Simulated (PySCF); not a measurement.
# How the numerical set-up moves the result for SnCl

Which parts of the numerical set-up matter for SnCl? Each run edits the base script.

Program: PySCF 2.14.0. Level of theory: method and basis as typed in the scripts. These are calculated values, not measurements.

5 further runs of the same task are left out: 1 for a known fault of the program, 4 that didn't finish.

## (1) Starting geometry

SnCl: 2 atoms, charge 0, spin multiplicity 2.

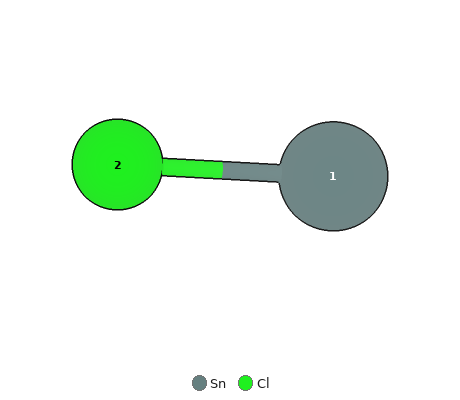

Start geometry, drawn with tin teal, chlorine green; atoms are numbered from 1 in the order of the file.

## (2) Base script

input.py

```python
from pyscf import gto, scf, tdscf

mol = gto.M(
    atom='Sn 0 0 0; Cl 0 0 2.32',
    basis='lanl2dz',
    ecp={'Sn': 'lanl2dz', 'Cl': 'lanl2dz'},
    charge=0,
    spin=1,
    verbose=4,
)
mf = scf.UHF(mol)
mf.kernel()
td = tdscf.TDHF(mf)
td.nstates = 4
td.kernel()
td.analyze(verbose=3)
mf.dip_moment()
print('orbital energies (hartree):', [e[max(0, n-3):n+3].round(4) for e, n in zip(mf.mo_energy, mol.nelec)])
```

On the command line:

```
> OMP_NUM_THREADS=1 python input.py
```

The log of this run is left out.

Base result: E(SCF) = -17.990695 Eh, 10 cycles, ⟨S²⟩ = 0.753, μ = 3.83 D, excitations 2.87, 3.08, 5.11, 5.17 eV.

The bond length is a typed value, not an optimised one.

## (3) Crenbl

Variant 1 changes basis set: lanl2dz → crenbl. The core potential changes with it: totals don't compare.

Edit input.py of step 2 so:

```diff
@@ -4,4 +4,4 @@
     atom='Sn 0 0 0; Cl 0 0 2.32',
-    basis='lanl2dz',
-    ecp={'Sn': 'lanl2dz', 'Cl': 'lanl2dz'},
+    basis='crenbl',
+    ecp={'Sn': 'crenbl', 'Cl': 'crenbl'},
     charge=0,
```

On the command line:

```
> OMP_NUM_THREADS=1 python input.py
```

The program printed:

```text
PySCF version 2.14.0

[INPUT] verbose = 4
[INPUT] num. atoms = 2
[INPUT] num. electrons = 21
[INPUT] charge = 0
[INPUT] spin (= nelec alpha-beta = 2S) = 1
[INPUT] symmetry False subgroup None
[INPUT] Mole.unit = angstrom
[INPUT] Symbol           X                Y                Z      unit          X                Y                Z       unit  Magmom
[INPUT]  1 Sn     0.000000000000   0.000000000000   0.000000000000 AA    0.000000000000   0.000000000000   0.000000000000 Bohr   0.0
[INPUT]  2 Cl     0.000000000000   0.000000000000   2.320000000000 AA    0.000000000000   0.000000000000   4.384164608991 Bohr   0.0

nuclear repulsion = 22.3531752888621
number of shells = 18
number of NR pGTOs = 48
number of NR cGTOs = 48
basis = crenbl
ecp = {'Sn': 'crenbl', 'Cl': 'crenbl'}

******** <class 'pyscf.scf.uhf.UHF'> ********
method = UHF
initial guess = minao
damping factor = 0
level_shift factor = 0
DIIS = <class 'pyscf.scf.diis.CDIIS'>
diis_start_cycle = 1
diis_space = 8
diis_damp = 0
SCF conv_tol = 1e-09
SCF conv_tol_grad = None
SCF max_cycles = 50
direct_scf = True
direct_scf_tol = 1e-13
number electrons alpha = 11  beta = 10
Set gradient conv threshold to 3.16228e-05
init E= -62.5214076257636

[... the frontier-level lines of each cycle are left out ...]

cycle= 1 E= -82.5562578046883  delta_E=  -20  |g|= 0.957  |ddm|= 3.18
cycle= 2 E= -82.7468832791601  delta_E= -0.191  |g|= 0.351  |ddm|= 2.82
cycle= 3 E= -82.7759443686572  delta_E= -0.0291  |g|= 0.0197  |ddm|= 0.545
cycle= 4 E= -82.7762668237539  delta_E= -0.000322  |g|= 0.00557  |ddm|= 0.0658
cycle= 5 E= -82.7763196537442  delta_E= -5.28e-05  |g|= 0.00259  |ddm|= 0.0203
cycle= 6 E= -82.7763364415218  delta_E= -1.68e-05  |g|= 0.000955  |ddm|= 0.014
cycle= 7 E= -82.7763395783668  delta_E= -3.14e-06  |g|= 0.000345  |ddm|= 0.00803
cycle= 8 E= -82.776340025808  delta_E= -4.47e-07  |g|= 0.000151  |ddm|= 0.00343
cycle= 9 E= -82.7763401174233  delta_E= -9.16e-08  |g|= 6.15e-05  |ddm|= 0.00144
cycle= 10 E= -82.7763401316034  delta_E= -1.42e-08  |g|= 2.25e-05  |ddm|= 0.000464
cycle= 11 E= -82.7763401331721  delta_E= -1.57e-09  |g|= 5.71e-06  |ddm|= 0.000132
cycle= 12 E= -82.7763401332711  delta_E= -9.9e-11  |g|= 1.49e-06  |ddm|= 2.21e-05
Extra cycle  E= -82.7763401332753  delta_E= -4.21e-12  |g|= 8.02e-07  |ddm|= 3.71e-06
converged SCF energy = -82.7763401332753  <S^2> = 0.7609229  2S+1 = 2.0108932

******** <class 'pyscf.tdscf.uhf.TDHF'> for <class 'pyscf.scf.uhf.UHF'> ********
nstates = 4
deg_eia_thresh = 1.000e-03
wfnsym = None
conv_tol = 1e-05
eigh lindep = 1e-12
eigh level_shift = 0
eigh max_cycle = 100

Excitation energies (eV)
[2.7341053  3.09833287 5.1299063  5.13809981]

** Excitation energies and oscillator strengths **
Excited State   1:      2.73411 eV    453.47 nm  f=0.0018
Excited State   2:      3.09833 eV    400.16 nm  f=0.0009
Excited State   3:      5.12991 eV    241.69 nm  f=0.0978
Excited State   4:      5.13810 eV    241.30 nm  f=0.0912
Dipole moment(X, Y, Z, Debye):  0.00000,  0.00000, -3.29181
orbital energies (hartree): [array([-0.4498, -0.4182, -0.2681, -0.0158,  0.0792,  0.3013]), array([-0.4497, -0.444 , -0.391 , -0.0006,  0.0384,  0.0953])]
```

Wall time 5.5 s (1 thread of AMD EPYC 9R45, shared host).

Result: E(SCF) = -82.776340 Eh, 12 cycles, ⟨S²⟩ = 0.761, μ = 3.29 D, excitations 2.73, 3.10, 5.13, 5.14 eV.

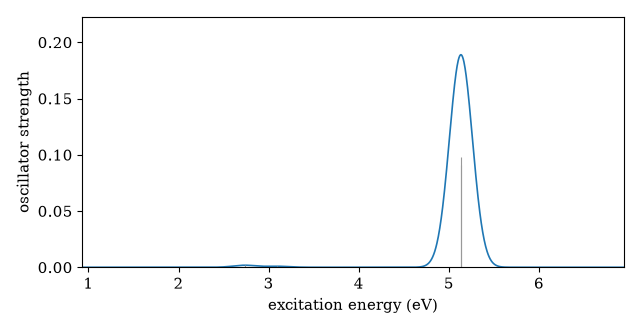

The absorption lines that the run found. Lines are broadened to a width of 0.30 eV (Gaussian).

## (4) Cartesian functions on

Variant 2 changes Cartesian functions: off → on.

Edit input.py of step 2 so:

```diff
@@ -8,2 +8,3 @@
     spin=1,
+    cart=True,
     verbose=4,
```

On the command line:

```
> OMP_NUM_THREADS=1 python input.py
```

The program printed:

```text
PySCF version 2.14.0

[INPUT] verbose = 4
[INPUT] num. atoms = 2
[INPUT] num. electrons = 11
[INPUT] charge = 0
[INPUT] spin (= nelec alpha-beta = 2S) = 1
[INPUT] symmetry False subgroup None
[INPUT] Mole.unit = angstrom
[INPUT] Cartesian GTO integrals (6d 10f)
[INPUT] Symbol           X                Y                Z      unit          X                Y                Z       unit  Magmom
[INPUT]  1 Sn     0.000000000000   0.000000000000   0.000000000000 AA    0.000000000000   0.000000000000   0.000000000000 Bohr   0.0
[INPUT]  2 Cl     0.000000000000   0.000000000000   2.320000000000 AA    0.000000000000   0.000000000000   4.384164608991 Bohr   0.0

nuclear repulsion = 6.38662151110345
number of shells = 8
number of NR pGTOs = 24
number of NR cGTOs = 16
basis = lanl2dz
ecp = {'Sn': 'lanl2dz', 'Cl': 'lanl2dz'}

******** <class 'pyscf.scf.uhf.UHF'> ********
method = UHF
initial guess = minao
damping factor = 0
level_shift factor = 0
DIIS = <class 'pyscf.scf.diis.CDIIS'>
diis_start_cycle = 1
diis_space = 8
diis_damp = 0
SCF conv_tol = 1e-09
SCF conv_tol_grad = None
SCF max_cycles = 50
direct_scf = True
direct_scf_tol = 1e-13
number electrons alpha = 6  beta = 5
Set gradient conv threshold to 3.16228e-05
init E= -8.75352221084211

[... the frontier-level lines of each cycle are left out ...]

cycle= 1 E= -17.8950461428116  delta_E= -9.14  |g|= 0.361  |ddm|= 3.03
cycle= 2 E= -17.9776896598567  delta_E= -0.0826  |g|= 0.128  |ddm|= 0.56
cycle= 3 E= -17.9892338165544  delta_E= -0.0115  |g|= 0.0218  |ddm|= 0.172
cycle= 4 E= -17.9904889871244  delta_E= -0.00126  |g|= 0.00804  |ddm|= 0.0738
cycle= 5 E= -17.9906865894143  delta_E= -0.000198  |g|= 0.00165  |ddm|= 0.0384
cycle= 6 E= -17.9906941330475  delta_E= -7.54e-06  |g|= 0.000419  |ddm|= 0.00665
cycle= 7 E= -17.9906947034333  delta_E= -5.7e-07  |g|= 0.000118  |ddm|= 0.00192
cycle= 8 E= -17.9906947573451  delta_E= -5.39e-08  |g|= 4.78e-05  |ddm|= 0.000574
cycle= 9 E= -17.990694767936  delta_E= -1.06e-08  |g|= 1.33e-05  |ddm|= 0.000315
cycle= 10 E= -17.9906947685751  delta_E= -6.39e-10  |g|= 4.88e-06  |ddm|= 6.43e-05
Extra cycle  E= -17.9906947686357  delta_E= -6.07e-11  |g|= 3.03e-06  |ddm|= 1.03e-05
converged SCF energy = -17.9906947686357  <S^2> = 0.75304766  2S+1 = 2.0030453

******** <class 'pyscf.tdscf.uhf.TDHF'> for <class 'pyscf.scf.uhf.UHF'> ********
nstates = 4
deg_eia_thresh = 1.000e-03
wfnsym = None
conv_tol = 1e-05
eigh lindep = 1e-12
eigh level_shift = 0
eigh max_cycle = 100

Excitation energies (eV)
[2.87429332 3.08250709 5.11120732 5.16961104]

** Excitation energies and oscillator strengths **
Excited State   1:      2.87429 eV    431.36 nm  f=0.0029
Excited State   2:      3.08251 eV    402.22 nm  f=0.0004
Excited State   3:      5.11121 eV    242.57 nm  f=0.1226
Excited State   4:      5.16961 eV    239.83 nm  f=0.1567
Dipole moment(X, Y, Z, Debye):  0.00000,  0.00000, -3.83492
orbital energies (hartree): [array([-0.4471, -0.4165, -0.2681, -0.0233,  0.0739,  0.3033]), array([-0.4473, -0.4415, -0.3901, -0.0047,  0.0285,  0.0908])]
```

Wall time 0.4 s (1 thread of AMD EPYC 9R45, shared host).

Outcome: E(SCF) = -17.990695 Eh (no change), 10 cycles, ⟨S²⟩ = 0.753, μ = 3.83 D, excitations 2.87, 3.08, 5.11, 5.17 eV.

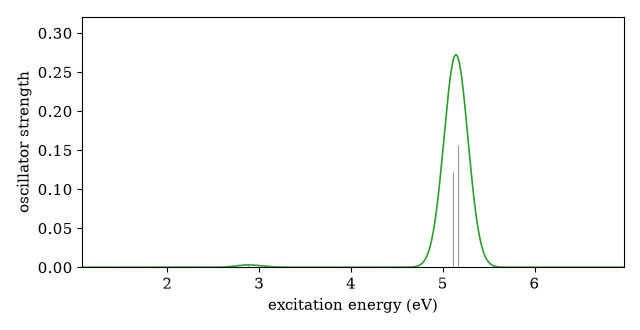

The absorption lines that the run found. Lines are broadened to a width of 0.30 eV (Gaussian).

## (5) All runs together

```tsv
run	E(SCF) (hartree)	from base (eV)	cycles	gap, α spin (eV)	SCF dipole (D)	functions	after the SCF
base	-17.990695	0	10	6.66	3.83	16	lowest root found 2.87 eV
crenbl	-82.776340	not comparable	12	6.87	3.29	48	lowest root found 2.73 eV
Cartesian functions on	-17.990695	0.0000	10	6.66	3.83	16	lowest root found 2.87 eV
```

Wall time on 1 thread of AMD EPYC 9R45, shared host, start-up included: base 0.43 s; crenbl 5.5 s; Cartesian functions on 0.4 s.

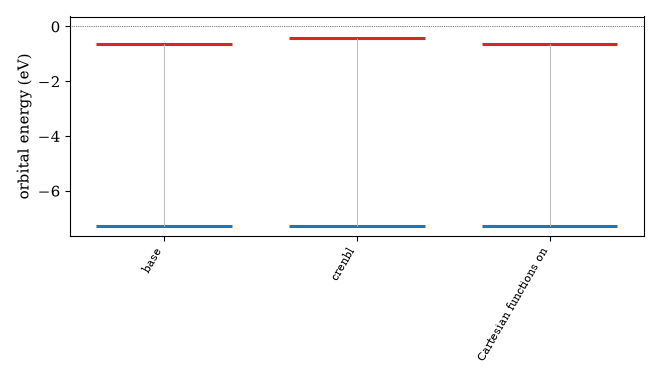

Frontier levels by run: filled blue, empty red. Open-shell runs show the α spin alone.

No change of the SCF energy comes from Cartesian functions on. The basis has no d shells, so the Cartesian switch can't act. The dearest run is “crenbl”, at 5.5 s against 0.43 s.
